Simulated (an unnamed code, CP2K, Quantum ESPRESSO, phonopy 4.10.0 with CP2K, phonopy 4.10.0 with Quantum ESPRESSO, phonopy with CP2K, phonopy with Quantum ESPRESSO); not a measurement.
# SiGe (P3m1): what a setting does to phonons from forces

Aim: how the phonons of SiGe (P3m1) from displaced cells move with one setting.

Main program and level: Quantum ESPRESSO 7.5; DFT LDA, plane waves, GBRV ultrasoft pseudopotentials (first level).

## (1) Starting point

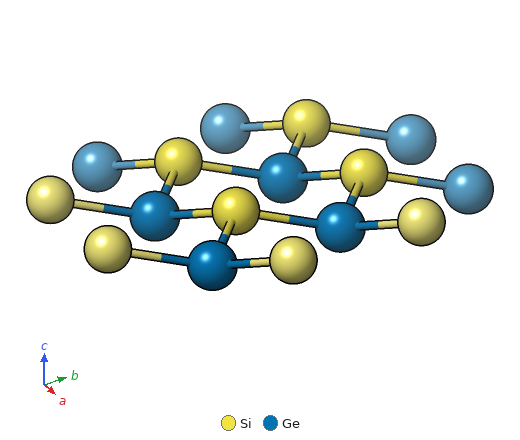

The starting structure, seen slightly off an axis (silicon yellow, germanium blue). 2×2×1 cells are drawn. Some periodic images of atoms are drawn too.

The cell holds 2 atoms: 1 Si and 1 Ge. Its edges and angles: a = 3.960 Å, b = 3.960 Å, c = 20.000 Å, α = 90.0°, β = 90.0°, γ = 120.0°. Vacuum lies along c.

## (2) A first look

A cheap run with smearing and empty bands tells whether the crystal has a gap, which sets the smearing width and the k meshes later on.

This step: DFT LDA, scalar-relativistic, plane waves, PAW; PAW set soft_1 (unnamed code).

Contents of input.yaml:

```yaml
crystal:
  lattice:
    - [3.96, 0.0, 0.0]
    - [-1.98, 3.42946, 0.0]
    - [0.0, 0.0, 20.0]
  atoms:
    - { symbol: Si, position: [0.333333, 0.666667, 0.51375] }
    - { symbol: Ge, position: [0.666667, 0.333333, 0.48625] }
kpoints:
  mp_grid: { grid: [6, 6, 1] }
hamiltonian:
  xc: lda
  pseudopotentials: { kind: paw, paw: { folder: soft_1 }, xc_functional: pbe }
scf:
  occupations: { method: gaussian, width: 0.1 }
output:
  forces: true
  stress: true
  eigenvalues: true
```

On the command line:

```console
dft run input.yaml --threads 4 --pin off --max-ram 9216MiB --backend cpu --events-out ev --progress --plain --runs-dir out
```

Numbers of over 12 decimals in the logs are rounded to 6 here.

Log:

```text
Warning: the atoms were moved onto the symmetric positions of the space group found under crystal.symmetry.tolerance 1.0e-5 (fractional; no operation is sought that the atoms, as they stand in a round, miss by more than twice it, and no atom is moved by as much as it), and the run uses the moved positions. Before a round's move an operation carried an atom to 3.96e-6 Å from where it should land, the largest such dist [...]
Engine: dft, aarch64-unknown-linux-gnu
Pseudopotentials: kind: paw
Pseudopotential: Si, paw, valence charge 4, recommended cutoff 420 eV (normal), soft_1/Si.paw
Pseudopotential: Ge, paw, valence charge 14, recommended cutoff 420 eV (normal), soft_1/Ge.paw
Functional definition: SPW92
  exchange = slater_x
  correlation = pw_c
Crystal: 2 atoms, lattice volume = 271.613 Å³
Basis set: ecut = 420 eV, 5335 PW (Γ)
Bands: 13, of which v1, the nominal top of the filled ones, is band 9 counted from 1 (8 counted from 0)
[...]
E_ewald      = 1620.957358
  E_core_change = 1.992657  (= ΣΔE_core)
  E_smearing   = -0.006145  (= −TS)
  E_closure    = -0.000000  (closes the sum)
  Σ components = -4822.914373   (vs F -4822.914373, Δ=0.00e0)
--- Forces (eV/Å), atoms counted from 1 ---
  atom   1  Si     0.00000000    -0.00000000    -0.12296667
  atom   2  Ge     0.00000000     0.00000000     0.12282651
  max |Σ_I F_I| component: 1.40e-4 eV/Å
--- Stress (GPa, compression-positive) ---
       -0.925252      -0.000000       0.000000
       -0.000000      -0.925252      -0.000000
        0.000000      -0.000000      -0.039897
  P = ⅓ Tr σ = -0.6301 GPa (-6.301 kbar)
--- Band table (eV; the first three rows and the last of 7) ---
  k-point 0: bands = [... 5 lower, -14.1486, -6.0927, -3.7965, -3.7965, -2.0682, -0.3789, 0.5016, 0.5016]
  k-point 1: bands = [... 5 lower, -13.8424, -6.4601, -5.2961, -4.2971, -0.9702, -0.2637, 1.0163, 1.5669]
  k-point 2: bands = [... 5 lower, -12.9714, -8.7180, -4.9913, -4.7140, -1.6220, -0.8664, 1.7309, 2.9872]
  k-point 6: bands = [... 5 lower, -11.4710, -10.4994, -7.0476, -2.8739, -2.8457, 1.3111, 2.9350, 3.4269]
[key lines of the parts left out:]
SCF converged after 8 iterations
Free energy (F): -4822.914373 eV
Fermi energy:    -2.859808 eV
```

Run time: 0.93 s. Hardware: 4 threads of Arm Neoverse V1, shared host; peak memory 0.4 GiB.

Numbers from this step:

| Property | Result |
| --- | --- |
| gap on the k-mesh | 0.02820 eV |
| area per atom | 6.79 Å² |

A gap of 0.028 eV on this mesh is too small to trust, so smearing is kept.

## (3) The level's own cell, Quantum ESPRESSO LDA

A level has its own equilibrium cell, which is sought here; levels that aren't relaxed below take the first one's cell. Plane waves with GBRV ultrasoft potentials: the basis doesn't move with the atoms and converges with the cutoff.

This step: DFT LDA, plane waves, GBRV ultrasoft pseudopotentials (Quantum ESPRESSO 7.5).

Contents of relax.py:

```python
import os
import numpy as np
from ase.io import read, write
from ase.calculators.espresso import Espresso, EspressoProfile
from ase.constraints import FixSymmetry
from ase.optimize import BFGS
from ase.filters import FrechetCellFilter

def calculator(label):
    return Espresso(profile=EspressoProfile(command='mpirun -n 4 pw.x -nk 4', pseudo_dir=os.path.abspath('pseudo')), directory=label,
                    pseudopotentials={'Si': 'Si.upf', 'Ge': 'Ge.upf'}, kpts=(12, 12, 1),
                    input_data=dict(ecutwfc=61.0, ecutrho=366.0, occupations='smearing', smearing='fd', degauss=0.00735, conv_thr=1e-10,
                                    mixing_beta=0.7, electron_maxstep=200, tprnfor=True, tstress=True, disk_io='none'))

atoms = read('POSCAR')
atoms.set_constraint(FixSymmetry(atoms, symprec=1e-3))
atoms.calc = calculator('relax')
opt = BFGS(FrechetCellFilter(atoms, mask=[1, 1, 0, 0, 0, 1]), trajectory='relax.traj')
if not opt.run(fmax=0.002, steps=80):
    raise RuntimeError('relaxation not converged')
print('cell', atoms.cell.cellpar().round(4), 'volume per atom', round(atoms.get_volume() / len(atoms), 4))
```

Contents of POSCAR:

```
Si Ge
 1.0000000000000000
     3.9600000000000000    0.0000000000000000    0.0000000000000000
    -1.9800000000000000    3.4294600000000002    0.0000000000000000
     0.0000000000000000    0.0000000000000000   20.0000000000000000
 Si  Ge 
   1   1
Direct
  0.3333330000000000  0.6666670000000001  0.5137500000000000
  0.6666670000000001  0.3333330000000000  0.4862500000000000
```

On the command line:

```console
python relax.py
```

Log:

```text
[clock times left out]
Step          Energy          fmax
BFGS:    0    -3028.773152        0.791918
BFGS:    1    -3028.789191        0.598076
BFGS:    2    -3028.808651        0.060962
BFGS:    3    -3028.808876        0.014401
BFGS:    4    -3028.808883        0.014141
BFGS:    5    -3028.808906        0.008686
BFGS:    6    -3028.808918        0.006444
BFGS:    7    -3028.808921        0.001671
cell [  3.8742   3.8742  20.      90.      90.     120.    ] volume per atom 129.9835
```

Step by step:

```tsv
step	energy less that of the first step (eV)	largest force (eV/Å)	volume (Å³)
1	0.0000	0.1233	271.61
2	-0.0160	0.0914	268.56
3	-0.0355	0.0287	259.36
4	-0.0357	0.0144	260.22
5	-0.0357	0.0141	260.16
6	-0.0358	0.0087	259.96
7	-0.0358	0.0033	259.93
8	-0.0358	0.0002	259.97
```

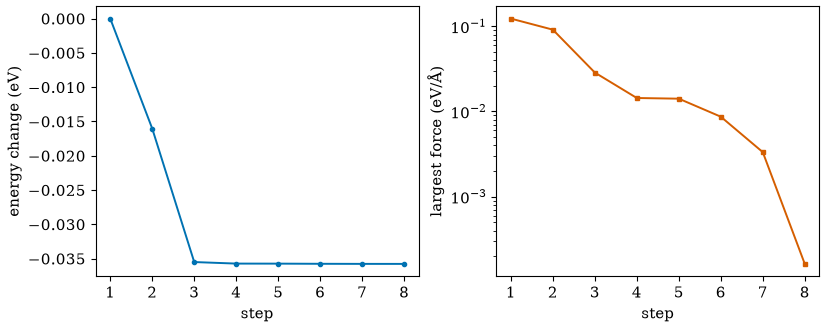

Energy and largest force along the relaxation.

```tsv
cell as run	before	after	change
a (Å)	3.960	3.874	-2.2 %
b (Å)	3.960	3.874	-2.2 %
```

The relaxed structure:

```
Si Ge
1.0
     3.87417    0.00000    0.00000
    -1.93709    3.35513    0.00000
     0.00000    0.00000   20.00000
Si Ge
1 1
Direct
  0.33333 0.66667 0.51360
  0.66667 0.33333 0.48640
```

Worked out from the results:

* area per atom: 6.499 Å²

The cutoff is raised for this step, since the stress converges more slowly than the forces and a low one would shrink the cell.

## (4) Forces on displaced atoms, Quantum ESPRESSO LDA (own cell)

At the zone centre all cells move alike, so single atoms of the unit cell are moved, by 0.02 Å along the few directions that symmetry leaves unlike. A plane-wave run of another program serves as the yardstick of the series.

Contents of forces.py:

```python
import os
import numpy as np
from ase.io import read, write
from ase.calculators.espresso import Espresso, EspressoProfile
from glob import glob

def calculator(label):
    return Espresso(profile=EspressoProfile(command='mpirun -n 4 pw.x -nk 4', pseudo_dir=os.path.abspath('pseudo')), directory=label,
                    pseudopotentials={'Si': 'Si.upf', 'Ge': 'Ge.upf'}, kpts=(12, 12, 1),
                    input_data=dict(ecutwfc=45.0, ecutrho=270.0, occupations='smearing', smearing='fd', degauss=0.00735, conv_thr=1e-10,
                                    mixing_beta=0.7, electron_maxstep=200, tprnfor=True, tstress=False, disk_io='none'))

forces = []
for name in sorted(glob('POSCAR-*')):
    atoms = read(name, format='vasp')
    atoms.calc = calculator(name.replace('POSCAR', 'disp'))
    forces.append(atoms.get_forces())
    print(name, 'energy', round(atoms.get_potential_energy(), 6), 'eV  largest force', round(float(abs(forces[-1]).max()), 5), 'eV/A', flush=True)
np.save('forces.npy', np.array(forces))
```

Contents of POSCAR:

```
Si Ge
 1.0000000000000000
     3.8741715360164592    0.0000000000000000    0.0000000000000000
    -1.9370857930082295    3.3551309543750754    0.0000000000000000
     0.0000000000000000    0.0000000000000000   20.0000000000000000
 Si  Ge 
   1   1
Direct
  0.3333333333333334  0.6666666666666666  0.5136011000000000
  0.6666666666666666  0.3333333333333334  0.4863989000000000
```

Contents of displace.py:

```python
import phonopy
from phonopy.interface.calculator import read_crystal_structure, write_supercells_with_displacements

cell, info = read_crystal_structure('POSCAR', interface_mode='vasp')
ph = phonopy.Phonopy(cell, supercell_matrix=[1, 1, 1], primitive_matrix='P')
ph.generate_displacements(distance=0.02, is_diagonal=False)
write_supercells_with_displacements('vasp', ph.supercell, ph.supercells_with_displacements)
ph.save('phonopy_disp.yaml')
print(len(ph.supercells_with_displacements), 'displaced supercells of', len(ph.supercell), 'atoms')
```

On the command line:

```console
python displace.py
python forces.py
```

Log:

```text
POSCAR-001 energy -3028.801696 eV  largest force 0.29213 eV/A
POSCAR-002 energy -3028.804082 eV  largest force 0.05441 eV/A
POSCAR-003 energy -3028.804097 eV  largest force 0.05014 eV/A
POSCAR-004 energy -3028.801695 eV  largest force 0.29213 eV/A
POSCAR-005 energy -3028.804103 eV  largest force 0.05023 eV/A
POSCAR-006 energy -3028.804091 eV  largest force 0.05432 eV/A
```

The largest force components lie between 0.050 and 0.29 eV/Å. The forces are taken at 45 Ry, well under the cutoff of the relaxation, so they carry a larger basis error.

## (5) Force constants by phonopy, Quantum ESPRESSO LDA (own cell)

Forces over shifts give the constants, symmetry fills in the rest, and the drift of the forces is removed so that the acoustic modes vanish at Γ.

Contents of phonons.py:

```python
import numpy as np
import phonopy

ph = phonopy.load('phonopy_disp.yaml', produce_fc=False, is_nac=False)
f = np.load('forces.npy')
ph.forces = f - f.mean(axis=1, keepdims=True)
ph.produce_force_constants()
ph.symmetrize_force_constants()
ph.run_qpoints([[0, 0, 0]])
print('THz', np.round(ph.qpoints.frequencies[0], 3))
ph.set_irreps([0, 0, 0], degeneracy_tolerance=0.05)
ph.show_irreps()
```

On the command line:

```console
python phonons.py
```

Log:

```text
THz [-0.    -0.     0.     5.616 13.276 13.276]

-------------------------------
  Irreducible representations
-------------------------------
q-point: [0. 0. 0.]
Point group: 3m
Point group at q-point: 3m

Original rotation matrices:

     1         2         3         4         5         6
 --------  --------  --------  --------  --------  --------
  1  0  0   0 -1  0  -1  1  0   0 -1  0  -1  1  0   1  0  0
  0  1  0   1 -1  0  -1  0  0  -1  0  0   0  1  0   1 -1  0
  0  0  1   0  0  1   0  0  1   0  0  1   0  0  1   0  0  1

Transformation matrix:

 1.000  0.000  0.000
 0.000  1.000  0.000
 0.000  0.000  1.000

Rotation matrices after transformation matrix:

     E        C3        C3        sgv       sgv       sgv
 --------  --------  --------  --------  --------  --------
  1  0  0   0 -1  0  -1  1  0   0 -1  0  -1  1  0   1  0  0
  0  1  0   1 -1  0  -1  0  0  -1  0  0   0  1  0   1 -1  0
  0  0  1   0  0  1   0  0  1   0  0  1   0  0  1   0  0  1

Character table:

  1 (  -0.000): Not found. Try adjusting tolerance value in IRREPS.
    ( 3,   0.0) ( 0,   0.0) ( 0,   0.0) ( 1,   0.0) ( 1,   0.0) ( 1,   0.0)

  4 (   5.616): A1
    ( 1,   0.0) ( 1,   0.0) ( 1,   0.0) ( 1,   0.0) ( 1,   0.0) ( 1,   0.0)

  5 (  13.276): E
    ( 2,   0.0) ( 1, 180.0) ( 1, 180.0) ( 0,   0.0) ( 0,   0.0) ( 0,   0.0)
```

Worked out from the results:

```yaml
highest_optical_zone_centre_mode_no_lo_to_term: 442.8 cm⁻¹
lowest_optical_zone_centre_mode: 187.3 cm⁻¹
```

No LO-TO term; unit eigenvectors of the mass-weighted matrix. The modes at Γ (shares of kinetic energy by element, %):

```tsv
mode	frequency (cm⁻¹)	Si %	Ge %
1	0.0	28	72
2	0.0	28	72
3	0.0	28	72
4	187.3	72	28
5	442.8	72	28
6	442.8	72	28
```

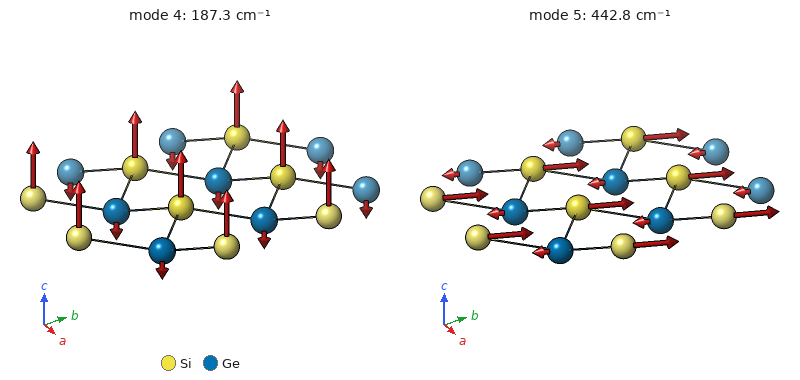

Displacement patterns of modes 4 and 5 at Γ; arrows are exaggerated. 2×2×1 cells are drawn. Some periodic images of atoms are drawn too.

The lowest optical mode at Γ lies at 187 cm⁻¹.

## (6) Displaced cells, shift 0.02 Å

A small shift can drown in the noise of the forces and a large one picks up anharmonic terms, so the shift is scanned. Gaussian orbitals (DZVP-MOLOPT-SR-GTH) carry the states and a plane-wave grid the density; both limit the forces.

This step: DFT LDA, Gaussian and plane waves, DZVP-MOLOPT-SR-GTH basis, GTH pseudopotentials (CP2K 2026.2).

Contents of forces.py:

```python
import os
import numpy as np
from ase.io import read, write
from ase.units import Rydberg
from ase.calculators.cp2k import CP2K
from glob import glob

INP = '''&FORCE_EVAL
 &DFT
  &XC
   &XC_FUNCTIONAL PADE
   &END
  &END
  &MGRID
   REL_CUTOFF 60
  &END
  &QS
   EPS_DEFAULT 1E-12
  &END
  &KPOINTS
   SCHEME MONKHORST-PACK 12 12 1
   GAMMA_CENTERED T
  &END
  &SCF
   EPS_SCF 2E-8
   SCF_GUESS ATOMIC
   ADDED_MOS 8
   &DIAGONALIZATION
   &END
   &MIXING
    METHOD BROYDEN_MIXING
    ALPHA 0.2
    NBUFFER 10
   &END
   &SMEAR
    METHOD FERMI_DIRAC
    ELECTRONIC_TEMPERATURE 1160
   &END
  &END
 &END
&END'''

def calculator(label):
    return CP2K(command='mpirun -n 4 cp2k.psmp -s', label=label, xc=None, basis_set='DZVP-MOLOPT-SR-GTH', basis_set_file='BASIS_MOLOPT',
                potential_file='GTH_POTENTIALS', pseudo_potential='GTH-PADE', cutoff=800 * Rydberg, max_scf=200,
                stress_tensor=False, print_level='MEDIUM', inp=INP)

forces = []
for name in sorted(glob('POSCAR-*')):
    atoms = read(name, format='vasp')
    atoms.calc = calculator(name.replace('POSCAR', 'disp'))
    forces.append(atoms.get_forces())
    print(name, 'energy', round(atoms.get_potential_energy(), 6), 'eV  largest force', round(float(abs(forces[-1]).max()), 5), 'eV/A', flush=True)
    atoms.calc.close()
np.save('forces.npy', np.array(forces))
```

POSCAR is that of step 4.

displace.py is that of step 4.

On the command line:

```console
python displace.py
python forces.py
```

Log:

```text
POSCAR-001 energy -215.067134 eV  largest force 0.28724 eV/A
POSCAR-002 energy -215.069678 eV  largest force 0.04559 eV/A
POSCAR-003 energy -215.069227 eV  largest force 0.06493 eV/A
POSCAR-004 energy -215.067134 eV  largest force 0.28724 eV/A
POSCAR-005 energy -215.069227 eV  largest force 0.06493 eV/A
POSCAR-006 energy -215.069678 eV  largest force 0.04559 eV/A
```

The largest force components lie between 0.046 and 0.29 eV/Å.

## (7) Force constants by phonopy, shift 0.02 Å

phonons.py is that of step 5.

On the command line:

```console
python phonons.py
```

Log:

```text
THz [-0.    -0.     0.     5.774 13.164 13.164]

-------------------------------
  Irreducible representations
-------------------------------
q-point: [0. 0. 0.]
Point group: 3m
Point group at q-point: 3m

Original rotation matrices:

     1         2         3         4         5         6
 --------  --------  --------  --------  --------  --------
  1  0  0   0 -1  0  -1  1  0   0 -1  0  -1  1  0   1  0  0
  0  1  0   1 -1  0  -1  0  0  -1  0  0   0  1  0   1 -1  0
  0  0  1   0  0  1   0  0  1   0  0  1   0  0  1   0  0  1

Transformation matrix:

 1.000  0.000  0.000
 0.000  1.000  0.000
 0.000  0.000  1.000

Rotation matrices after transformation matrix:

     E        C3        C3        sgv       sgv       sgv
 --------  --------  --------  --------  --------  --------
  1  0  0   0 -1  0  -1  1  0   0 -1  0  -1  1  0   1  0  0
  0  1  0   1 -1  0  -1  0  0  -1  0  0   0  1  0   1 -1  0
  0  0  1   0  0  1   0  0  1   0  0  1   0  0  1   0  0  1

Character table:

  1 (  -0.000): Not found. Try adjusting tolerance value in IRREPS.
    ( 3,   0.0) ( 0,   0.0) ( 0,   0.0) ( 1,   0.0) ( 1,   0.0) ( 1,   0.0)

  4 (   5.774): A1
    ( 1,   0.0) ( 1,   0.0) ( 1,   0.0) ( 1,   0.0) ( 1,   0.0) ( 1,   0.0)

  5 (  13.164): E
    ( 2,   0.0) ( 1, 180.0) ( 1, 180.0) ( 0,   0.0) ( 0,   0.0) ( 0,   0.0)
```

The highest optical mode goes from 443 cm⁻¹ in the first run to 439 cm⁻¹ in the same cell.

## (8) Side by side: Quantum ESPRESSO LDA GBRV ultrasoft 45 (own cell) and CP2K LDA DZVP-MOLOPT-SR-GTH 800, shift 0.02 A

Modes are matched by rank at each shared wavevector, so modes of unlike symmetry can be paired where their order differs.

Worked out from the results:

- root-mean-square difference: 4.31 cm⁻¹
- largest difference: 5.28 cm⁻¹

Mode numbers are those of the first run; the acoustic modes at Γ are left out. Frequencies side by side, by row:

```tsv
q (reciprocal lattice)	mode	Quantum ESPRESSO LDA GBRV ultrasoft 45 (own cell) (cm⁻¹)	CP2K LDA DZVP-MOLOPT-SR-GTH 800, shift 0.02 A (cm⁻¹)
0 0 0	4	187.3	192.6
0 0 0	5	442.8	439.1
0 0 0	6	442.8	439.1
```

The largest difference on the solved modes is 5.3 cm⁻¹, 1.2 % of the first level's highest frequency, between 187 and 193 cm⁻¹ as paired by rank.

## (9) Displaced cells, shift 0.001 Å

forces.py is that of step 6.

POSCAR is that of step 6.

Changes to displace.py since step 6:

```diff
@@ -5,3 +5,3 @@
 ph = phonopy.Phonopy(cell, supercell_matrix=[1, 1, 1], primitive_matrix='P')
-ph.generate_displacements(distance=0.02, is_diagonal=False)
+ph.generate_displacements(distance=0.001, is_diagonal=False)
 write_supercells_with_displacements('vasp', ph.supercell, ph.supercells_with_displacements)
```

On the command line:

```console
python displace.py
python forces.py
```

Log:

```text
POSCAR-001 energy -215.069998 eV  largest force 0.01436 eV/A
POSCAR-002 energy -215.070016 eV  largest force 0.00932 eV/A
POSCAR-003 energy -215.069992 eV  largest force 0.01485 eV/A
POSCAR-004 energy -215.069998 eV  largest force 0.01436 eV/A
POSCAR-005 energy -215.069992 eV  largest force 0.01485 eV/A
POSCAR-006 energy -215.070016 eV  largest force 0.00932 eV/A
```

The largest force components lie between 0.0093 and 0.015 eV/Å.

## (10) From forces to phonons, shift 0.001 Å

phonons.py is that of step 7.

On the command line:

```console
python phonons.py
```

Log:

```text
THz [-0.     0.     0.     5.774 13.162 13.162]

-------------------------------
  Irreducible representations
-------------------------------
q-point: [0. 0. 0.]
Point group: 3m
Point group at q-point: 3m

Original rotation matrices:

     1         2         3         4         5         6
 --------  --------  --------  --------  --------  --------
  1  0  0   0 -1  0  -1  1  0   0 -1  0  -1  1  0   1  0  0
  0  1  0   1 -1  0  -1  0  0  -1  0  0   0  1  0   1 -1  0
  0  0  1   0  0  1   0  0  1   0  0  1   0  0  1   0  0  1

Transformation matrix:

 1.000  0.000  0.000
 0.000  1.000  0.000
 0.000  0.000  1.000

Rotation matrices after transformation matrix:

     E        C3        C3        sgv       sgv       sgv
 --------  --------  --------  --------  --------  --------
  1  0  0   0 -1  0  -1  1  0   0 -1  0  -1  1  0   1  0  0
  0  1  0   1 -1  0  -1  0  0  -1  0  0   0  1  0   1 -1  0
  0  0  1   0  0  1   0  0  1   0  0  1   0  0  1   0  0  1

Character table:

  1 (  -0.000): Not found. Try adjusting tolerance value in IRREPS.
    ( 3,   0.0) ( 0,   0.0) ( 0,   0.0) ( 1,   0.0) ( 1,   0.0) ( 1,   0.0)

  4 (   5.774): A1
    ( 1,   0.0) ( 1,   0.0) ( 1,   0.0) ( 1,   0.0) ( 1,   0.0) ( 1,   0.0)

  5 (  13.162): E
    ( 2,   0.0) ( 1, 180.0) ( 1, 180.0) ( 0,   0.0) ( 0,   0.0) ( 0,   0.0)
```

The highest optical mode goes from 443 cm⁻¹ in the first run to 439 cm⁻¹ in the same cell.

## (11) Side by side: Quantum ESPRESSO LDA GBRV ultrasoft 45 (own cell) and CP2K LDA DZVP-MOLOPT-SR-GTH 800, shift 0.001 A

Modes are paired by rank here, not by symmetry.

Worked out from the results:

| Quantity | Value |
| --- | --- |
| root-mean-square difference | 4.36 cm⁻¹ |

Mode numbers are those of the first run; the acoustic modes at Γ are left out. Frequencies side by side, by row:

```tsv
q (reciprocal lattice)	mode	Quantum ESPRESSO LDA GBRV ultrasoft 45 (own cell) (cm⁻¹)	CP2K LDA DZVP-MOLOPT-SR-GTH 800, shift 0.001 A (cm⁻¹)
0 0 0	4	187.3	192.6
0 0 0	5	442.8	439
0 0 0	6	442.8	439
```

The largest difference on the solved modes is 5.3 cm⁻¹, 1.2 % of the first level's highest frequency, between 187 and 193 cm⁻¹ as paired by rank.

[end of part 1 of 2]

[Host names and launcher messages were left out of these logs when they were recorded.]

[Logs are printed without paths, hosts, clocks, repeated set-up lines and the standing remarks that a program may print on its own settings, such as how far it seeks lower states.]

[Hosts, paths, dates, database ids (printed as entryN), source tags and the programs' standing remarks are cut or masked in the printed files.]
